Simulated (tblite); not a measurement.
## Run report: C2H6Si, geometry relaxation

The run: geometry relaxation of C2H6Si, multiplicity 3, SMILES C[Si]C. Method and program: GFN2-xTB geometry optimisation, gas phase (tblite 0.8.0).

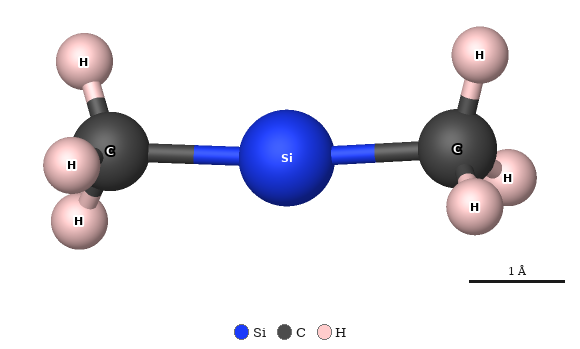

The starting structure (ball-and-stick view, seen on its broad side). Bond lengths as drawn: C–H 1.00 to 1.06 Å and C–Si 1.84 to 1.86 Å.

**Input file**
```
{"job": {"kind": "relax", "xc": "GFN2-xTB", "basis": "xTB"}, "charge": 0, "multiplicity": 3}
Si     0.472264     0.549838    -0.232820
C      1.358875    -0.882418    -1.026098
C     -0.253600     1.866074     0.823942
H      0.806700    -1.762930    -0.821709
H      2.290630    -0.956637    -0.677114
H      1.355342    -0.738193    -2.072726
H     -0.647664     1.426055     1.680265
H     -0.993804     2.344789     0.311103
H      0.501587     2.518989     1.070545
```

The first line tells a small driver script what to run in tblite; the rest is the geometry in Å.

Launch command:
```bash
OMP_NUM_THREADS=1 python <driver script> task.json out
```

**Log**
```
step      E/eV     max force
  0    -241.43434    3.869
  1    -241.85385    2.539
  2    -242.08752    2.004
  3    -242.25378    0.982
  4    -242.30866    0.696
  5    -242.36733    0.519
  6    -242.39627    0.570
  7    -242.42770    0.480
  8    -242.44965    0.473
  9    -242.47074    0.471
 10    -242.50313    0.711
 11    -242.53572    0.661
 12    -242.56142    0.485
 13    -242.57823    0.325
 14    -242.59120    0.507
 15    -242.61263    0.673
 16    -242.64522    0.712
 17    -242.68004    0.534
 18    -242.70346    0.375
 19    -242.72131    0.338
 20    -242.73642    0.378
 21    -242.74401    0.467
 22    -242.75495    0.218
 23    -242.75729    0.101
 24    -242.75796    0.045
 25    -242.75810    0.029
 26    -242.75817    0.019
 27    -242.75820    0.014
 28    -242.75823    0.012
 29    -242.75825    0.012
 30    -242.75827    0.013
 31    -242.75829    0.013
 32    -242.75832    0.015
 33    -242.75837    0.020
 34    -242.75844    0.026
 35    -242.75855    0.030
 36    -242.75870    0.033
 37    -242.75884    0.037
 38    -242.75897    0.041
 39    -242.75915    0.053
 40    -242.75954    0.078
 41    -242.76023    0.091
 42    -242.76099    0.103
 43    -242.76179    0.086
 44    -242.76145    0.161
 45    -242.76244    0.048
 46    -242.76262    0.037
 47    -242.76297    0.037
 48    -242.76302    0.019
 49    -242.76309    0.012
 50    -242.76316    0.010
 51    -242.76322    0.011
 52    -242.76323    0.005
```

**Trajectory as extended XYZ (Å, eV, eV/Å), 24 of the 27 frames kept, from step=0 to step=52**
```
9
Properties=species:S:1:pos:R:3:forces:R:3 step=0 energy=-241.43434
Si    0.4723    0.5498   -0.2328   -0.8450   0.3190  -2.6180
C     1.3589   -0.8824   -1.0261   -2.2890  -0.0690  -0.0230
C    -0.2536    1.8661    0.8239    0.8650  -1.2880   0.9660
H     0.8067   -1.7629   -0.8217   -0.3240  -1.0880   0.1560
H     2.2906   -0.9566   -0.6771    3.6530  -0.5450   1.1520
H     1.3553   -0.7382   -2.0727    0.0400   0.2480  -0.8910
H    -0.6477    1.4261    1.6803   -0.8110  -0.4530   1.7550
H    -0.9938    2.3448    0.3111   -1.7450   1.1340  -1.3120
H     0.5016    2.5190    1.0705    1.4560   1.7430   0.8140
9
Properties=species:S:1:pos:R:3:forces:R:3 step=2 energy=-242.08752
Si    0.4366    0.5718   -0.3251   -0.8820   0.7830  -1.6190
C     1.3374   -0.8931   -1.0177    0.8860  -0.6330  -0.0220
C    -0.2386    1.8479    0.8489   -0.2360   0.5700   0.3890
H     0.7941   -1.8048   -0.8162    0.1190  -0.3950   0.0190
H     2.3681   -0.9724   -0.6549   -0.1240  -0.2080  -0.1040
H     1.3564   -0.7321   -2.0979    0.1010  -0.1870   0.2440
H    -0.6732    1.4129    1.7377   -0.0620   0.1170   0.3600
H    -1.0292    2.3680    0.2846    0.3670  -0.1610   0.4180
H     0.5386    2.5674    1.0961   -0.1690   0.1150   0.3150
9
Properties=species:S:1:pos:R:3:forces:R:3 step=4 energy=-242.30866
Si    0.3763    0.6198   -0.4503   -0.2570   0.2470  -0.4010
C     1.3620   -0.9231   -1.0146   -0.0190   0.1170  -0.0190
C    -0.2412    1.8631    0.8761   -0.0320   0.0370  -0.1500
H     0.7981   -1.8425   -0.8127    0.4250   0.1700  -0.0130
H     2.3993   -0.9911   -0.6486   -0.5080  -0.0620  -0.1060
H     1.3649   -0.7431   -2.0970    0.2790  -0.4780   0.2630
H    -0.6858    1.4145    1.7800    0.3140   0.2640  -0.3610
H    -1.0285    2.3737    0.2969    0.2640   0.0400   0.6430
H     0.5453    2.5944    1.1256   -0.4650  -0.3350   0.1430
9
Properties=species:S:1:pos:R:3:forces:R:3 step=6 energy=-242.39627
Si    0.3366    0.6536   -0.5264    0.0510  -0.0500   0.0460
C     1.3639   -0.9226   -1.0126   -0.4530   0.3440   0.0300
C    -0.2405    1.8647    0.8748    0.1850  -0.3730  -0.2760
H     0.8265   -1.8483   -0.8107    0.1030   0.0700   0.1120
H     2.3829   -1.0018   -0.6499   -0.0340   0.1340   0.1860
H     1.3882   -0.7803   -2.0851    0.2450  -0.3450  -0.2380
H    -0.6709    1.4294    1.7756    0.1540  -0.1490  -0.1180
H    -1.0183    2.3847    0.3414   -0.3430   0.4170   0.1670
H     0.5219    2.5862    1.1482    0.0920  -0.0480   0.0920
9
Properties=species:S:1:pos:R:3:forces:R:3 step=10 energy=-242.50313
Si    0.3001    0.6836   -0.6071   -0.1410   0.1500  -0.1770
C     1.3240   -0.8833   -1.0258    0.5240  -0.4580  -0.1480
C    -0.2349    1.8470    0.8284   -0.2540   0.4780   0.3440
H     0.8545   -1.8344   -0.7743   -0.2880   0.1380   0.1100
H     2.3340   -0.9552   -0.6039   -0.1900   0.3970   0.1150
H     1.4587   -0.8901   -2.1113   -0.0860   0.0550   0.1680
H    -0.6201    1.3821    1.7387    0.0510  -0.3520  -0.2140
H    -1.0543    2.4648    0.4359    0.2460  -0.2120   0.0570
H     0.5283    2.5510    1.1748    0.1380  -0.1970  -0.2550
9
Properties=species:S:1:pos:R:3:forces:R:3 step=12 energy=-242.56142
Si    0.2779    0.7019   -0.6558   -0.1620   0.1850  -0.1690
C     1.3238   -0.8869   -1.0462    0.2580  -0.1120   0.2030
C    -0.2466    1.8634    0.8223    0.0460  -0.0070   0.1680
H     0.8385   -1.8164   -0.7398   -0.1280   0.1700  -0.0140
H     2.3062   -0.8891   -0.5571   -0.1960   0.1950  -0.0920
H     1.4930   -0.9477   -2.1264   -0.0960   0.1070   0.3200
H    -0.5900    1.3125    1.7059    0.0220  -0.0260  -0.2800
H    -1.0725    2.5059    0.4843    0.3520  -0.3220   0.0870
H     0.5601    2.5220    1.1682   -0.0960  -0.1890  -0.2230
9
Properties=species:S:1:pos:R:3:forces:R:3 step=14 energy=-242.59120
Si    0.2559    0.7224   -0.6956   -0.0270   0.0200  -0.0980
C     1.3287   -0.8884   -1.0443   -0.3170   0.3080   0.1790
C    -0.2464    1.8645    0.8226    0.2180  -0.3840  -0.2490
H     0.8248   -1.7982   -0.7217   -0.0600   0.0820   0.0340
H     2.2849   -0.8445   -0.5356    0.1110   0.0750   0.0370
H     1.5077   -0.9741   -2.1161   -0.0450   0.1140   0.1950
H    -0.5731    1.2743    1.6750   -0.0380  -0.0640  -0.0220
H    -1.0647    2.5121    0.5164    0.0780  -0.1240  -0.0160
H     0.5726    2.4974    1.1547    0.0800  -0.0280  -0.0610
9
Properties=species:S:1:pos:R:3:forces:R:3 step=16 energy=-242.64522
Si    0.2069    0.7678   -0.7894    0.1090  -0.1920  -0.1330
C     1.3082   -0.8549   -1.0239   -0.4960   0.5060   0.0700
C    -0.2261    1.8294    0.7904    0.1270  -0.3690  -0.3590
H     0.7893   -1.7431   -0.6738    0.0150   0.0460   0.1760
H     2.2355   -0.7312   -0.4822    0.1390  -0.0830   0.1130
H     1.5388   -1.0257   -2.0720   -0.0450   0.2290   0.0500
H    -0.5330    1.1776    1.5967    0.0060  -0.1160   0.1960
H    -1.0381    2.5143    0.5926   -0.1590  -0.0280  -0.2130
H     0.6087    2.4313    1.1169    0.3030   0.0060   0.1010
9
Properties=species:S:1:pos:R:3:forces:R:3 step=18 energy=-242.70346
Si    0.1598    0.8079   -0.8967    0.0150  -0.1040  -0.2200
C     1.2631   -0.7826   -0.9809   -0.1400   0.1470  -0.0710
C    -0.1894    1.7607    0.7348   -0.0400   0.0550   0.0020
H     0.7347   -1.6586   -0.6058    0.1250   0.1420   0.2880
H     2.1761   -0.5930   -0.4199   -0.0940  -0.2190   0.1190
H     1.5556   -1.0448   -1.9932   -0.0600   0.2870  -0.0900
H    -0.4874    1.0538    1.5023    0.1770  -0.0330   0.1640
H    -0.9929    2.4828    0.6567   -0.1800  -0.0600  -0.3240
H     0.6707    2.3394    1.0580    0.1970  -0.2160   0.1310
9
Properties=species:S:1:pos:R:3:forces:R:3 step=20 energy=-242.73642
Si    0.1331    0.8256   -0.9697   -0.1300   0.1940   0.1000
C     1.2318   -0.7343   -0.9549    0.2730  -0.2320  -0.1200
C    -0.1676    1.7216    0.7063   -0.1190   0.1350   0.1200
H     0.7108   -1.6034   -0.5507    0.0880   0.1590   0.1830
H     2.1420   -0.5376   -0.3818   -0.2210  -0.1250   0.0590
H     1.5533   -1.0227   -1.9523   -0.0770   0.1640  -0.0700
H    -0.4549    0.9891    1.4663    0.2240   0.1290  -0.0810
H    -0.9755    2.4512    0.6596    0.0410  -0.1380  -0.2080
H     0.7172    2.2760    1.0326   -0.0790  -0.2860   0.0160
9
Properties=species:S:1:pos:R:3:forces:R:3 step=22 energy=-242.75495
Si    0.1323    0.8261   -0.9666   -0.0880   0.1530   0.1280
C     1.2319   -0.7323   -0.9542    0.1570  -0.0840  -0.0150
C    -0.1672    1.7200    0.7080   -0.0370   0.0090   0.0180
H     0.7157   -1.5908   -0.5314   -0.0080   0.0100   0.0310
H     2.1371   -0.5566   -0.3758   -0.0440   0.0200   0.0560
H     1.5397   -0.9889   -1.9601   -0.0310  -0.0350  -0.0900
H    -0.4431    0.9951    1.4764    0.0880   0.0780  -0.0840
H    -0.9817    2.4357    0.6229    0.1010  -0.0430  -0.0210
H     0.7255    2.2573    1.0362   -0.1380  -0.1080  -0.0220
9
Properties=species:S:1:pos:R:3:forces:R:3 step=24 energy=-242.75796
Si    0.1288    0.8315   -0.9637    0.0070  -0.0160  -0.0060
C     1.2352   -0.7333   -0.9562    0.0120   0.0150  -0.0190
C    -0.1690    1.7200    0.7068   -0.0220  -0.0020  -0.0070
H     0.7153   -1.5870   -0.5265    0.0060   0.0150  -0.0090
H     2.1328   -0.5520   -0.3697    0.0040   0.0100   0.0150
H     1.5402   -0.9925   -1.9647   -0.0310  -0.0100   0.0160
H    -0.4363    0.9932    1.4708    0.0070   0.0060   0.0050
H    -0.9799    2.4365    0.6234    0.0440  -0.0090  -0.0040
H     0.7232    2.2493    1.0351   -0.0260  -0.0090   0.0080
9
Properties=species:S:1:pos:R:3:forces:R:3 step=28 energy=-242.75823
Si    0.1263    0.8329   -0.9703   -0.0030   0.0050   0.0030
C     1.2344   -0.7287   -0.9548    0.0020   0.0000   0.0030
C    -0.1681    1.7155    0.7036    0.0050  -0.0060   0.0020
H     0.7135   -1.5800   -0.5227   -0.0010   0.0020   0.0060
H     2.1293   -0.5440   -0.3649    0.0070   0.0060  -0.0060
H     1.5384   -0.9946   -1.9607   -0.0010  -0.0070  -0.0090
H    -0.4329    0.9869    1.4665   -0.0100  -0.0010   0.0030
H    -0.9750    2.4351    0.6254   -0.0020   0.0050  -0.0070
H     0.7245    2.2424    1.0332    0.0030  -0.0040   0.0040
9
Properties=species:S:1:pos:R:3:forces:R:3 step=30 energy=-242.75827
Si    0.1274    0.8318   -0.9682   -0.0040   0.0090   0.0070
C     1.2357   -0.7297   -0.9555   -0.0050   0.0020  -0.0020
C    -0.1687    1.7160    0.7048    0.0010   0.0000   0.0010
H     0.7145   -1.5809   -0.5238   -0.0010  -0.0030   0.0110
H     2.1312   -0.5458   -0.3665    0.0090   0.0030  -0.0090
H     1.5371   -0.9950   -1.9626    0.0040  -0.0040  -0.0020
H    -0.4348    0.9891    1.4691   -0.0100   0.0040  -0.0040
H    -0.9752    2.4362    0.6232    0.0040  -0.0040  -0.0030
H     0.7232    2.2439    1.0350    0.0030  -0.0070   0.0020
9
Properties=species:S:1:pos:R:3:forces:R:3 step=32 energy=-242.75832
Si    0.1281    0.8313   -0.9662    0.0030   0.0010   0.0000
C     1.2367   -0.7302   -0.9560   -0.0050   0.0000  -0.0080
C    -0.1689    1.7158    0.7060   -0.0070   0.0090   0.0010
H     0.7153   -1.5811   -0.5234    0.0080   0.0010   0.0100
H     2.1340   -0.5466   -0.3690   -0.0010  -0.0010  -0.0150
H     1.5352   -0.9956   -1.9644    0.0020   0.0000   0.0130
H    -0.4381    0.9911    1.4714   -0.0080   0.0050  -0.0090
H    -0.9746    2.4368    0.6199    0.0060  -0.0050   0.0050
H     0.7226    2.2440    1.0370    0.0020  -0.0100   0.0030
9
Properties=species:S:1:pos:R:3:forces:R:3 step=34 energy=-242.75844
Si    0.1278    0.8323   -0.9661    0.0120  -0.0150  -0.0120
C     1.2368   -0.7288   -0.9563    0.0080  -0.0110  -0.0060
C    -0.1687    1.7140    0.7065   -0.0120   0.0180   0.0040
H     0.7161   -1.5782   -0.5188    0.0190   0.0100   0.0060
H     2.1370   -0.5431   -0.3733   -0.0180  -0.0060  -0.0190
H     1.5329   -0.9985   -1.9647   -0.0080   0.0060   0.0200
H    -0.4435    0.9912    1.4717   -0.0040   0.0000  -0.0120
H    -0.9715    2.4372    0.6167   -0.0010   0.0070   0.0140
H     0.7235    2.2394    1.0397    0.0030  -0.0100   0.0050
9
Properties=species:S:1:pos:R:3:forces:R:3 step=36 energy=-242.75870
Si    0.1269    0.8347   -0.9691    0.0140  -0.0200  -0.0160
C     1.2367   -0.7254   -0.9578    0.0230  -0.0200   0.0110
C    -0.1690    1.7106    0.7066   -0.0080   0.0130   0.0000
H     0.7197   -1.5696   -0.5062    0.0200   0.0070   0.0030
H     2.1408   -0.5326   -0.3835   -0.0140  -0.0080  -0.0080
H     1.5287   -1.0080   -1.9634   -0.0240   0.0170   0.0060
H    -0.4552    0.9889    1.4686   -0.0020  -0.0070  -0.0160
H    -0.9647    2.4406    0.6139   -0.0080   0.0250   0.0190
H     0.7265    2.2263    1.0463    0.0000  -0.0080   0.0030
9
Properties=species:S:1:pos:R:3:forces:R:3 step=38 energy=-242.75897
Si    0.1275    0.8355   -0.9717    0.0000   0.0000  -0.0010
C     1.2381   -0.7238   -0.9599    0.0060  -0.0020   0.0220
C    -0.1708    1.7092    0.7070    0.0010  -0.0040  -0.0150
H     0.7258   -1.5618   -0.4934    0.0070  -0.0180   0.0090
H     2.1452   -0.5233   -0.3954    0.0260  -0.0060   0.0130
H     1.5230   -1.0183   -1.9633   -0.0290   0.0210  -0.0190
H    -0.4683    0.9875    1.4648   -0.0050  -0.0090  -0.0200
H    -0.9587    2.4475    0.6128   -0.0010   0.0220   0.0160
H     0.7285    2.2132    1.0545   -0.0040  -0.0030  -0.0050
9
Properties=species:S:1:pos:R:3:forces:R:3 step=40 energy=-242.75954
Si    0.1311    0.8349   -0.9727   -0.0230   0.0340   0.0280
C     1.2433   -0.7233   -0.9621   -0.0310   0.0320   0.0190
C    -0.1754    1.7077    0.7079    0.0040  -0.0180  -0.0240
H     0.7406   -1.5511   -0.4697    0.0020  -0.0440   0.0120
H     2.1600   -0.5110   -0.4204    0.0710  -0.0130   0.0280
H     1.5058   -1.0331   -1.9667   -0.0260   0.0150  -0.0220
H    -0.4974    0.9883    1.4583   -0.0070  -0.0070  -0.0290
H    -0.9474    2.4632    0.6090    0.0220   0.0000   0.0060
H     0.7298    2.1899    1.0718   -0.0140  -0.0010  -0.0180
9
Properties=species:S:1:pos:R:3:forces:R:3 step=42 energy=-242.76099
Si    0.1403    0.8341   -0.9709   -0.0490   0.0650   0.0620
C     1.2564   -0.7214   -0.9624   -0.0480   0.0680  -0.0270
C    -0.1862    1.7033    0.7092   -0.0160  -0.0020   0.0040
H     0.7809   -1.5290   -0.4116    0.0310  -0.0330  -0.0110
H     2.2039   -0.4886   -0.4852    0.0560  -0.0400   0.0150
H     1.4546   -1.0599   -1.9741   -0.0140  -0.0070   0.0490
H    -0.5731    0.9946    1.4397    0.0070  -0.0100  -0.0390
H    -0.9160    2.4999    0.5976    0.0610  -0.0360  -0.0180
H     0.7295    2.1328    1.1130   -0.0290  -0.0050  -0.0350
9
Properties=species:S:1:pos:R:3:forces:R:3 step=46 energy=-242.76262
Si    0.1400    0.8393   -0.9699   -0.0090   0.0000   0.0020
C     1.2595   -0.7129   -0.9586    0.0070   0.0050  -0.0040
C    -0.1903    1.6973    0.7081   -0.0110   0.0140   0.0280
H     0.8039   -1.5161   -0.3819    0.0240   0.0200  -0.0190
H     2.2263   -0.4797   -0.5163   -0.0180  -0.0200  -0.0070
H     1.4250   -1.0693   -1.9696    0.0000  -0.0130   0.0230
H    -0.6091    0.9939    1.4240   -0.0010  -0.0300   0.0000
H    -0.8935    2.5135    0.5909   -0.0050   0.0230  -0.0170
H     0.7285    2.0995    1.1287    0.0130   0.0000  -0.0050
9
Properties=species:S:1:pos:R:3:forces:R:3 step=48 energy=-242.76302
Si    0.1408    0.8409   -0.9682    0.0010  -0.0070   0.0000
C     1.2633   -0.7098   -0.9596    0.0150  -0.0090  -0.0070
C    -0.1952    1.6965    0.7109   -0.0020   0.0060   0.0060
H     0.8213   -1.5064   -0.3647   -0.0010   0.0120  -0.0010
H     2.2392   -0.4743   -0.5392   -0.0150  -0.0030  -0.0100
H     1.4085   -1.0819   -1.9681    0.0020   0.0060   0.0160
H    -0.6343    0.9937    1.4162    0.0050   0.0160  -0.0080
H    -0.8811    2.5275    0.5863    0.0090  -0.0120   0.0070
H     0.7278    2.0793    1.1418   -0.0140  -0.0080  -0.0020
9
Properties=species:S:1:pos:R:3:forces:R:3 step=50 energy=-242.76316
Si    0.1421    0.8415   -0.9678    0.0010  -0.0040  -0.0030
C     1.2667   -0.7078   -0.9601   -0.0080  -0.0030  -0.0020
C    -0.1983    1.6949    0.7115   -0.0010  -0.0040  -0.0070
H     0.8342   -1.4971   -0.3489   -0.0030   0.0060   0.0010
H     2.2488   -0.4682   -0.5589    0.0070   0.0040   0.0010
H     1.3952   -1.0911   -1.9661    0.0040  -0.0020  -0.0030
H    -0.6547    0.9956    1.4086   -0.0010   0.0090   0.0040
H    -0.8699    2.5367    0.5844    0.0020  -0.0050   0.0040
H     0.7261    2.0609    1.1527    0.0000  -0.0010   0.0050
9
Properties=species:S:1:pos:R:3:forces:R:3 step=52 energy=-242.76323
Si    0.1430    0.8423   -0.9689    0.0000   0.0000   0.0000
C     1.2694   -0.7055   -0.9609   -0.0040   0.0000  -0.0020
C    -0.2006    1.6921    0.7116    0.0000   0.0000  -0.0020
H     0.8457   -1.4863   -0.3330    0.0020   0.0030  -0.0010
H     2.2574   -0.4602   -0.5779    0.0040  -0.0010   0.0040
H     1.3832   -1.1011   -1.9638    0.0010  -0.0020  -0.0010
H    -0.6744    0.9980    1.4022   -0.0020  -0.0010   0.0030
H    -0.8582    2.5442    0.5823   -0.0010   0.0010   0.0010
H     0.7247    2.0421    1.1639    0.0020  -0.0010  -0.0020
```

**Summary**

| quantity | value |
| --- | --- |
| outcome | converged |
| total energy | −242.7632 eV |
| hardware | 1 CPU thread, shared host |
| wall time | 0.71 s |
| peak memory | 0.18 GiB |

Hardware: one thread of Arm Neoverse V1. The machine was shared with other jobs.
